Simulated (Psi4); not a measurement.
# C2H5S− (SMILES CC[S-]) at wB97M-V/def2-SVPD

What is the energy change on altering one bond length of C2H5S− at wB97M-V/def2-SVPD? 

Program for the calculation: Psi4 1.11.

2 further runs of the same task are left out: 2 set aside as unsound or not needed.

## Step 1: The system as given

C2H5S−: 8 atoms, total charge -1, spin state singlet. As SMILES, `CC[S-]`. Geometry: relaxed at GFN2-xTB.

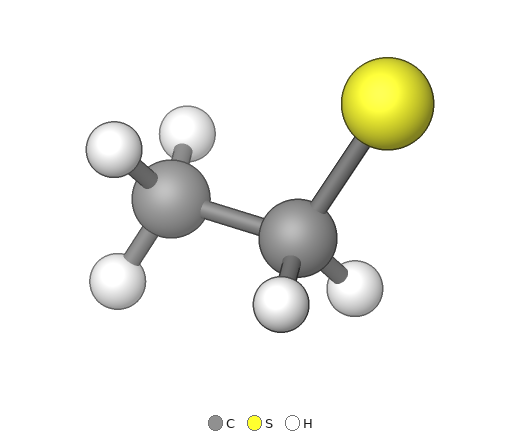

Viewed from a chosen angle; carbon grey, sulfur yellow, hydrogen white.

## Step 2: A single-point energy at wB97M-V/def2-SVPD

File c2h5s.xyz:

```xyz
8
C2H5S
C     -0.453040     0.584170    -0.309170
C      0.298160    -0.621310     0.245270
S      1.920630    -0.175280     0.904290
H     -1.435210     0.299680    -0.704970
H      0.128360     1.045190    -1.107230
H     -0.591690     1.325270     0.477650
H      0.429460    -1.369720    -0.551380
H     -0.296670    -1.088010     1.045540
```

File run.py:

```python
import numpy as np
from ase.calculators.psi4 import Psi4
from ase.io import read

mol = read('c2h5s.xyz')
calc = Psi4(atoms=mol, method='wb97m-v', basis='def2-SVPD', memory='1600MB', num_threads=1, charge=-1, multiplicity=1, label='psi4-calc')
calc.psi4.set_options({'puream': True, 'e_convergence': 1e-09, 'd_convergence': 1e-08, 'scf_type': 'pk', 'dft_radial_points': 99, 'dft_spherical_points': 590})
mol.calc = calc

print(f'energy: {mol.get_potential_energy():.6f} eV')
```

Command:

```console
python run.py
```

psi4-calc.dat, shortened:

```text
[...]
  Running in c1 symmetry.
[...]
  Nuclear repulsion =   98.189543654647096
[...]
  Multiplicity = 1
[...]
  Nalpha       = 17
  Nbeta        = 17
[...]
    Number of basis functions: 107
[...]
   @RKS iter   1:  -476.97510575609920   -3.83407e-01   5.37583e-03 DIIS/ADIIS
[...]
   @RKS iter  12:  -477.19272106972380   -2.72280e-11   7.52916e-09 DIIS
[...]
    Orbital Energies [Eh]
    ---------------------
    Doubly Occupied:
       1A    -88.883830     2A    -10.187028     3A    -10.184317
       4A     -7.832487     5A     -5.749691     6A     -5.742195
       7A     -5.742051     8A     -0.709294     9A     -0.583824
      10A     -0.477090    11A     -0.379953    12A     -0.351404
      13A     -0.298553    14A     -0.277523    15A     -0.203310
      16A     -0.074352    17A     -0.072862
[...]
  @RKS Final Energy:  -477.19272106972380
   => Energetics <=
    Nuclear Repulsion Energy =             98.1895436546470961
    One-Electron Energy =                -857.4971381021761090
    Two-Electron Energy =                 310.4954086054769391
    DFT Exchange-Correlation Energy =     -28.5155084902478180
    Empirical Dispersion Energy =           0.0000000000000000
    VV10 Nonlocal Energy =                  0.1349732625761226
    Total Energy =                       -477.1927210697238024
[...]
 Multipole Moments:
 ------------------------------------------------------------------------------------
     Multipole            Electronic (a.u.)      Nuclear  (a.u.)        Total (a.u.)
 ------------------------------------------------------------------------------------
 L = 1.  Multiply by 2.5417464519 to convert [e a0] to [Debye]
 Dipole X            :          4.4307222           -6.0678500           -1.6371279
 Dipole Y            :         -0.6362724            0.6453676            0.0090951
 Dipole Z            :          2.1269929           -2.8730452           -0.7460523
 Magnitude           :                                                    1.7991288
[...]
```

The script printed:

```text
energy: -12985.075341 eV
```

Wall time 4.2 min (1 thread of AMD EPYC 7R43 (Zen 3), shared host); peak memory 0.77 GiB.

## Step 3: The distorted shape

File c2h5s.xyz:

```xyz
8
C2H5S
C     -0.342125    -0.008685    -0.938600
C      0.409075    -1.214165    -0.384160
S      2.031545    -0.768135     0.274860
H     -1.324295    -0.293175    -1.334400
H      0.239275     0.452335    -1.736660
H     -0.591690     1.325270     0.477650
H      0.540375    -1.962575    -1.180810
H     -0.185755    -1.680865     0.416110
```

File run.py:

```python
import numpy as np
from ase.calculators.psi4 import Psi4
from ase.io import read

a = read('c2h5s.xyz')
calc = Psi4(atoms=a, method='wb97m-v', basis='def2-SVPD', memory='1600MB', num_threads=1, charge=-1, multiplicity=1, label='c2h5s')
calc.psi4.set_options({'puream': True, 'e_convergence': 1e-09, 'd_convergence': 1e-08, 'scf_type': 'pk', 'dft_radial_points': 99, 'dft_spherical_points': 590})
a.calc = calc

print(f'energy: {a.get_potential_energy():.6f} eV')
```

Command:

```console
python run.py
```

c2h5s.dat, shortened:

```text
[...]
  Running in c1 symmetry.
[...]
  Nuclear repulsion =   95.931860661891776
[...]
  Multiplicity = 1
[...]
  Nalpha       = 17
  Nbeta        = 17
[...]
    Number of basis functions: 107
[...]
   @RKS iter   1:  -476.78527528517122   -4.93912e-01   5.73675e-03 ADIIS/DIIS
[...]
   @RKS iter  14:  -477.06959553111977   -3.97904e-12   5.33467e-09 DIIS
[...]
    Orbital Energies [Eh]
    ---------------------
    Doubly Occupied:
       1A    -88.890866     2A    -10.248515     3A    -10.203439
       4A     -7.839578     5A     -5.757004     6A     -5.749083
       7A     -5.749060     8A     -0.716149     9A     -0.583778
      10A     -0.483184    11A     -0.380623    12A     -0.356567
      13A     -0.309422    14A     -0.220686    15A     -0.196829
      16A     -0.080663    17A     -0.079357
[...]
  @RKS Final Energy:  -477.06959553111977
   => Energetics <=
    Nuclear Repulsion Energy =             95.9318606618917755
    One-Electron Energy =                -852.6230008026839187
    Two-Electron Energy =                 307.8680139383981214
    DFT Exchange-Correlation Energy =     -28.3812570187373261
    Empirical Dispersion Energy =           0.0000000000000000
    VV10 Nonlocal Energy =                  0.1347876900115972
    Total Energy =                       -477.0695955311197736
[...]
 Multipole Moments:
 ------------------------------------------------------------------------------------
     Multipole            Electronic (a.u.)      Nuclear  (a.u.)        Total (a.u.)
 ------------------------------------------------------------------------------------
 L = 1.  Multiply by 2.5417464519 to convert [e a0] to [Debye]
 Dipole X            :          4.7924507           -6.1631931           -1.3707424
 Dipole Y            :         -1.6122401            1.1549885           -0.4572516
 Dipole Z            :          1.3070035           -2.3319842           -1.0249807
 Magnitude           :                                                    1.7716092
[...]
```

On the terminal:

```text
energy: -12981.724924 eV
```

Run time: 7.1 min. Hardware: 1 thread of AMD EPYC 7R43 (Zen 3), shared host; peak memory 0.76 GiB.

## Step 4: What came out

Level: wB97M-V/def2-SVPD.

```
                                                              quantity          value
                                             first shape: total energy  -477.19272 Eh
                                              first shape: HOMO energy       -1.98 eV
                                              first shape: LUMO energy        5.61 eV
    first shape: HOMO–LUMO gap (to an unbound level, set by the basis)        7.60 eV
                                         distorted shape: total energy  -477.06960 Eh
                                          distorted shape: HOMO energy       -2.16 eV
                                          distorted shape: LUMO energy        4.52 eV
distorted shape: HOMO–LUMO gap (to an unbound level, set by the basis)        6.68 eV
     energy change with the C1–H6 bond stretched from 1.090 to 1.962 Å       3.350 eV
```

What this shows: With the C1–H6 bond stretched from 1.090 to 1.962 Å the energy rises by 3.35 eV (77 kcal/mol). The first shape isn't relaxed at this level, so the change isn't measured from a minimum.
